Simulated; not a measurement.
# Lattice dynamics of CaTiO3 (model cell, started as cubic perovskite with Ti in the octahedra), part 2 of 2

The cell of CaTiO3 (model cell, started as cubic perovskite with Ti in the octahedra) is at rest. What are its phonons? After the zone centre comes a 4×4×4 q mesh on a 8×8×8 k mesh.

DFT PBEsol, scalar-relativistic, plane waves, PAW; PAW set soft_1.

So far. Step 2 (Zone-centre response): Before it was imposed, the acoustic sum rule was missed by 1.4e-4 eV/Å² and the charge sum rule by 0.0021 e. Small misses are needed for a sound result but don't prove that mesh and cutoff are converged. The lowest optical mode is imaginary, 142.0i cm⁻¹, so the energy falls along it.

## (3) The dispersion

Stability and thermal properties need the whole zone. Linear response on a 4×4×4 q mesh gives force constants as far as a supercell of that size would, and the tensors from the zone-centre run are typed in so that the long-range dipole term is interpolated apart.

Input file input.yaml:

```yaml
crystal:
  lattice:
    - [3.8414739575, 0.0, 0.0]
    - [0.0, 3.8414739575, 0.0]
    - [0.0, 0.0, 3.8414739575]
  atoms:
    - { symbol: Ca, position: [0.0, 0.0, 0.0] }
    - { symbol: Ti, position: [0.5, 0.5, 0.5] }
    - { symbol: O, position: [0.5, 0.5, 0.0] }
    - { symbol: O, position: [0.5, 0.0, 0.5] }
    - { symbol: O, position: [0.0, 0.5, 0.5] }
kpoints:
  mp_grid: { grid: [8, 8, 8] }
hamiltonian:
  xc: pbesol
  pseudopotentials: { kind: paw, paw: { folder: soft_1 }, xc_functional: pbe }
scf:
  occupations: { method: fixed }
output:
  eigenvalues: true
phonons:
  method: dfpt
  qmesh: [4, 4, 4]
  temperatures: { t_max: 1000, t_step: 50 }
  qpath:
    path:
      - [[0.0, 0.0, 0.0], [0.0, 0.5, 0.0], [0.5, 0.5, 0.0], [0.0, 0.0, 0.0], [0.5, 0.5, 0.5], [0.0, 0.5, 0.0]]
      - [[0.5, 0.5, 0.5], [0.5, 0.5, 0.0]]
    npoints: 10
  non_analytic_term:
    high_frequency_dielectric_tensor: [[6.2775, 0.0, 0.0], [0.0, 6.2775, 0.0], [0.0, 0.0, 6.2775]]
    born_effective_charges:
      - { species: Ca, tensor: [[2.5789, 0.0, 0.0], [0.0, 2.5789, 0.0], [0.0, 0.0, 2.5789]] }
      - { species: Ti, tensor: [[7.2581, 0.0, 0.0], [0.0, 7.2581, 0.0], [0.0, 0.0, 7.2581]] }
      - { species: O, tensor: [[-2.0228, 0.0, 0.0], [0.0, -2.0228, 0.0], [0.0, 0.0, -5.7914]] }
      - { species: O, tensor: [[-2.0228, 0.0, 0.0], [0.0, -5.7914, 0.0], [0.0, 0.0, -2.0228]] }
      - { species: O, tensor: [[-5.7914, 0.0, 0.0], [0.0, -2.0228, 0.0], [0.0, 0.0, -2.0228]] }
    source: "zone-centre run at this cell"
```

On the command line:

```bash
> dft run input.yaml --threads 8 --pin off --max-ram 16384MiB --backend cpu --events-out ev --progress --plain --runs-dir out
```

Numbers of over 12 decimals in the logs are rounded to 6 here.

What it wrote:

```text
[...]
Crystal: 5 atoms, lattice volume = 56.688 Å³
Basis set: ecut = 420 eV, 1141 PW (Γ), exchange–correlation on 54×54×54 points (8 copies of the dense FFT grid, shifted against one another)
Bands: 25, of which v1, the nominal top of the filled ones, is band 20 counted from 1 (19 counted from 0)
Symmetry: 48 space group operations
k-points: 35 of 512
[...]
SCF iter   1: F=—  HF=-5958.733941 eV  |F-HF|=—  |Δ(HF+E_count)|=         —  Δρ=5.74e-2  dr2=1.53e0  ethr=3.10e-3  ⟨swp⟩=4.8  Hψ=3505  notcnv=0  defer=59
[...]
SCF iter  11: F=-5958.412150 eV  HF=-5958.412150 eV  |F-HF|=9.09e-13  |Δ(HF+E_count)|=  2.73e-12  Δρ=2.96e-8  dr2=5.50e-13  ethr=1.00e-12  ⟨swp⟩=11.0  Hψ=5211  notcnv=0
SCF 1 converged in 11 iterations: F = -5958.412150 eV  dr2 = 5.50e-13
[...]
NSCF: frozen V_eff on 35 k-points
[...]
DFPT response loops at q = (0, 0, 0) (fractional): preconditioner auto → none (the input reference at scf.mixing.eps_inf says where Resta's filter doesn't serve); β = 0.50; Broyden in place of MSR1
[...]
SCF converged after 11 iterations
Free energy (F): -5958.412150 eV
[...]
Internal energy: -5958.412150 eV  (E = F + TS)
E sigma→0 (E₀):  -5958.412150 eV
Fermi energy:    9.386389 eV
[...]
--- Band table (eV; the first three rows and the last of 35) ---
  k-point 0: bands = [... 16 lower, 8.1539, 8.9513, 8.9513, 8.9513, 11.2801, 11.2801, 11.2801, 13.9229, ... 1 higher]
  k-point 1: bands = [... 16 lower, 8.0114, 8.4216, 8.8591, 8.8591, 11.3086, 11.6650, 11.6650, 14.0163, ... 1 higher]
  k-point 2: bands = [... 16 lower, 7.4610, 7.7002, 8.7453, 8.7453, 11.3800, 12.4422, 12.4422, 14.0695, ... 1 higher]
  k-point 34: bands = [... 16 lower, 4.9663, 9.3864, 9.3864, 9.3864, 14.0947, 14.0947, 14.0947, 15.1710, ... 1 higher]
--- Phonons (Γ-DFPT): 4 representative perturbations + reference (Σ response iterations 12) ---
  ASR residual: 1.943e-4 → 0.000e0 eV/Å²; symmetrization residual: 7.045e-6 eV/Å²
  ASR residual per site (eV/Å²): 3.82e-6 4.64e-5 1.94e-4 1.94e-4 1.94e-4
[...]
--- Phonons (arbitrary-q DFPT): 10 irreducible q on the 4×4×4 mesh ---
  q = [0.0000, 0.0000, 0.0000] (star 1, of the zone-centre solve; hermiticity 8.98e-7, symmetrization 3.28e-13): -141.97 -141.97 -141.97 -0.00 0.00 0.00 148.06 148.06 148.06 173.81 173.81 173.81 586.30 586.30 586.30
  q = [0.0000, 0.0000, 0.2500] (star 6, 9 solved perturbations in 1560 linear systems a pass and spin channel, the states on 200 of 512 k-point pairs; hermiticity 2.28e-7, symmetrization 2.71e-14): -95.31 -95.31 76.49 76.49 155.24 155.78 155.78 184.58 212.08 222.30 222.30 472.48 576.51 576.51 825.60
[...]
q = [0.0000, 0.2500, -0.5000] (star 12, 15 solved perturbations on 200 of 512 k-point pairs; hermiticity 1.98e-7, symmetrization 1.13e-14): -100.51 53.58 61.25 68.49 127.01 192.08 210.00 238.33 282.13 384.66 386.74 515.98 554.35 582.38 841.31
[...]
sum rule: each row above includes the acoustic sum rule's correction from the zone centre's row sums; it moved no ω² by more than (1.82 cm⁻¹)²
  mesh force constants: q→R imaginary residual 1.40e-18; ASR residual 1.943e-4 → 0.000e0 eV/Å²; symmetrization residual 1.776e-14 eV/Å²
  interpolated dispersion: 63 rows × 15 modes
  density of states and harmonic sums: on the 16×16×16 q-mesh, interpolated from the force constants of a 4×4×4 supercell (with the dipole–dipole term of supplied tensors)
  largest difference from the sums on the solved wave vectors: F 6.61e-2 eV, S 9.08e-5 and C_V 2.45e-5 eV/K
  zero-point energy: 0.272969 eV/cell   skipped modes (ω ≤ 0): 315, of them read as no rigid motion or as one in doubt: 312 (1.870e0 modes/cell left out, lowest -208.25 cm⁻¹)   left out of the sums: 1.25e-1 of the cell's modes: C_V's classical limit lies that fraction below 3 k_B per atom; for a crystal, a wire or a layer, F and S can be off by more, and a phonons.interpolated_qmesh denser along its periods is the remedy for the sampling
```

It took 6.2 min on 8 threads of Intel Xeon at 2.70GHz, shared host; peak memory 2.1 GiB.

This step gave:

```
sum-rule residual before enforcement                    : 1.94e-4 eV/Å²
lowest frequency on the path                            : -208.2 cm⁻¹
highest frequency on the path or at a solved wavevector : 888.6 cm⁻¹
lowest mode on the q mesh (acoustic modes at Γ apart)   : -208.2 cm⁻¹
```

Frequencies (cm⁻¹) solved at each irreducible wavevector; negative means imaginary. Frequencies by wavevector, by row:

| q in reciprocal lattice units | star | mode 1 | mode 2 | mode 3 | mode 4 | mode 13 | mode 14 | mode 15 |
| --- | --- | --- | --- | --- | --- | --- | --- | --- |
| 0 0 0 | 1 | -142 | -142 | -142 | 0 | 586.3 | 586.3 | 586.3 |
| 0 0 0.25 | 6 | -95.3 | -95.3 | 76.5 | 76.5 | 576.5 | 576.5 | 825.6 |
| 0 0 -0.5 | 3 | 42.8 | 42.8 | 84.8 | 84.8 | 564.9 | 564.9 | 809.9 |
| 0 0.25 0.25 | 12 | -94.8 | -44.9 | 50.5 | 102.8 | 566.4 | 590.8 | 846 |
| 0 0.25 -0.5 | 12 | -100.5 | 53.6 | 61.2 | 68.5 | 554.4 | 582.4 | 841.3 |
| 0 -0.5 -0.5 | 3 | -197.2 | 18.6 | 18.6 | 75.8 | 541.6 | 573.8 | 853.4 |
| 0.25 0.25 0.25 | 8 | -79.9 | -79.9 | -68.9 | 74.7 | 578.8 | 578.8 | 865.1 |
| 0.25 0.25 -0.5 | 12 | -121 | -86 | -59.1 | 68 | 565.4 | 572 | 865.9 |
| 0.25 -0.5 -0.5 | 6 | -202.7 | -107.9 | -107.9 | 86.4 | 554.7 | 560.1 | 876.2 |
| -0.5 -0.5 -0.5 | 1 | -208.2 | -208.2 | -208.2 | 94.9 | 544.9 | 544.9 | 888.6 |

Interpolated from a 4×4×4 q mesh, with the LO-TO term (at Γ the limit along the path; where Γ stands inside the path, tables give the limit on arrival). Phonon branches along the path, in cm⁻¹:

| point | branch 1 | branch 2 | branch 3 | branch 4 | branch 12 | branch 13 | branch 14 | branch 15 |
| --- | --- | --- | --- | --- | --- | --- | --- | --- |
| Γ | -142 | -142 | 0 | 0 | 429 | 586 | 586 | 830 |
| X | 43 | 43 | 85 | 85 | 529 | 565 | 565 | 810 |
| M | -197 | 19 | 19 | 76 | 495 | 542 | 574 | 853 |
| Γ | -142 | -142 | 0 | 0 | 429 | 586 | 586 | 830 |
| R | -208 | -208 | -208 | 95 | 446 | 545 | 545 | 889 |
| X | 43 | 43 | 85 | 85 | 529 | 565 | 565 | 810 |
| jump to R | -208 | -208 | -208 | 95 | 446 | 545 | 545 | 889 |
| M | -197 | 19 | 19 | 76 | 495 | 542 | 574 | 853 |

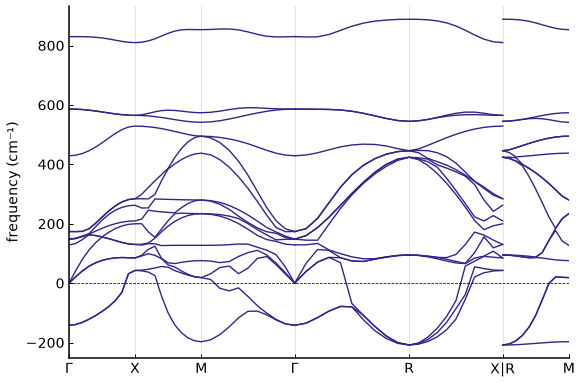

Phonon branches along the path.

The phonon density of states has structure finer than the step of the table below, so its rows give means over 100 cm⁻¹, whole bins alone (the curve runs from -205 to 895 cm⁻¹). Peaks (cm⁻¹: height): 85.0: 0.0608, 135.0: 0.0283, 205.0: 0.0279, 285.0: 0.0226, 485.0: 0.0213, 575.0: 0.0590, 855.0: 0.0231.

Tetrahedra on a 16×16×16 mesh, mean over bins of 10 cm-1. Interpolated from a 4×4×4 q mesh. Table of phonon density of states by wavenumber; means over each step:

| wavenumber (cm⁻¹) | phonon density of states (1/cm⁻¹/cell) |
| --- | --- |
| -100 | 0.0110 |
| 0 | 0.0101 |
| 100 | 0.0302 |
| 200 | 0.0201 |
| 300 | 0.0188 |
| 400 | 0.0150 |
| 500 | 0.0124 |
| 600 | 0.0187 |
| 700 | 1.0e-6 |
| 800 | 0.00479 |

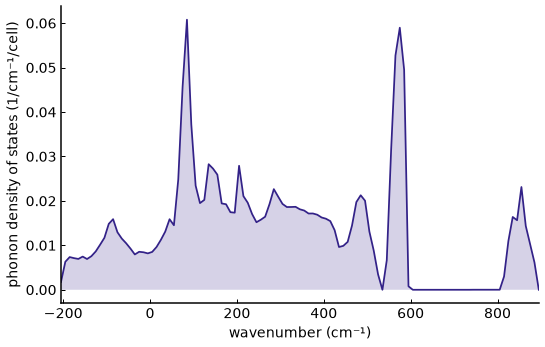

Phonon density of states against wavenumber.

The partial phonon density of states has structure finer than the step of the table below, so its rows give means over 100 cm⁻¹, whole bins alone (the curve runs from -216 to 925 cm⁻¹). Peaks (cm⁻¹: height): Ca -57.9: 0.00804, 78.4: 0.0338; O -115.3: 0.0125, 300.8: 0.0145, 573.4: 0.0538, 853.2: 0.0176; Ti 157.3: 0.0118, 214.7: 0.0110, 272.1: 0.00876, 329.5: 0.00701, 401.2: 0.00642, 487.3: 0.0115.

Phonopy on the run's constants, 15x15x15 mesh, Gaussian sigma 8.1 cm-1. Interpolated from a 4×4×4 q mesh. The partial phonon density of states by wavenumber; means over each step; values in 1/cm⁻¹/cell:

| wavenumber (cm⁻¹) | Ca | O | Ti |
| --- | --- | --- | --- |
| -100 | 0.00386 | 0.00686 | 2.7e-4 |
| 0 | 0.00669 | 0.00255 | 3.1e-4 |
| 100 | 0.0154 | 0.0103 | 0.00433 |
| 200 | 0.00177 | 0.0116 | 0.00706 |
| 300 | 9.3e-4 | 0.0121 | 0.00580 |
| 400 | 7.4e-4 | 0.00937 | 0.00507 |
| 500 | 4.5e-4 | 0.00584 | 0.00646 |
| 600 | 1.7e-5 | 0.0183 | 8.9e-5 |
| 700 | 0 | 0 | 0 |
| 800 | 5.9e-5 | 0.00438 | 3.6e-4 |

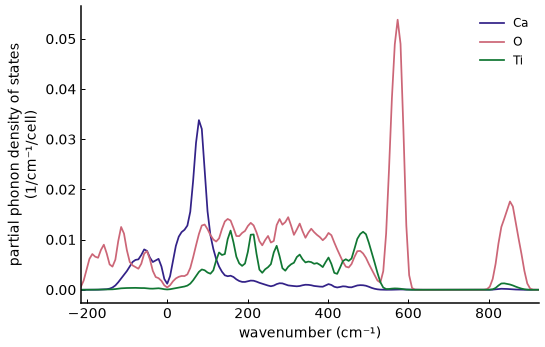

Partial phonon density of states against wavenumber.

Symmetry leaves 10 wavevectors to solve. The lowest mode among them, the acoustic zeros apart, lies at q = (-0.5, -0.5, -0.5) and is imaginary, 208.2i cm⁻¹, so the energy falls along it.

## (4) Summary of results

| Item | Value |
| --- | --- |
| space group (within 0.01 Å) | Pm-3m |
| volume per atom | 11.3 Å³ |
| gap on the k-mesh | 1.89 eV |
| highest optical mode at the zone centre (no LO-TO term) | 586 cm⁻¹ |
| top of the zone-centre spectrum with the field | 830 cm⁻¹ |
| lowest optical zone-centre mode | -142 cm⁻¹ |
| mean high-frequency dielectric constant | 6.28 |
| largest Born charge (third of the trace) | 7.26 e |
| lowest mode on the q mesh (acoustic modes at Γ apart) | -208 cm⁻¹ |
| highest frequency on the path or at a solved wavevector | 889 cm⁻¹ |
| imaginary modes on the 4×4×4 q mesh | yes |

**Reading.** Modes are clearly imaginary (beyond 10i cm⁻¹) at 9 of the 10 irreducible wavevectors, most at q = (-0.5, -0.5, -0.5) (208.2i cm⁻¹), so this structure is not a minimum of the energy. Without the field, the optical modes at Γ span -142 to 586 cm⁻¹ (negative means imaginary). The highest mode in this list at Γ, 586.3 cm⁻¹, is mostly motion of O (99 % of the kinetic energy). With the macroscopic field of the longitudinal modes the top of the zone-centre spectrum lies at 830 cm⁻¹, against 586 cm⁻¹ without it. Among the real modes, the strongest infrared line is at 586 cm⁻¹. The PAW files were made for PBE and serve the other functionals too. The starting cell was built on a prototype and not taken from a measurement, so the phase need not exist. These are harmonic frequencies at zero temperature: anharmonic shifts, linewidths and thermal expansion are left out.

[Logs are printed without paths, hosts, clocks, repeated set-up lines and the standing remarks that a program may print on its own settings, such as how far it seeks lower states.]

[Hosts, paths, dates, database ids (printed as entryN), source tags and the programs' standing remarks are cut or masked in the printed files.]
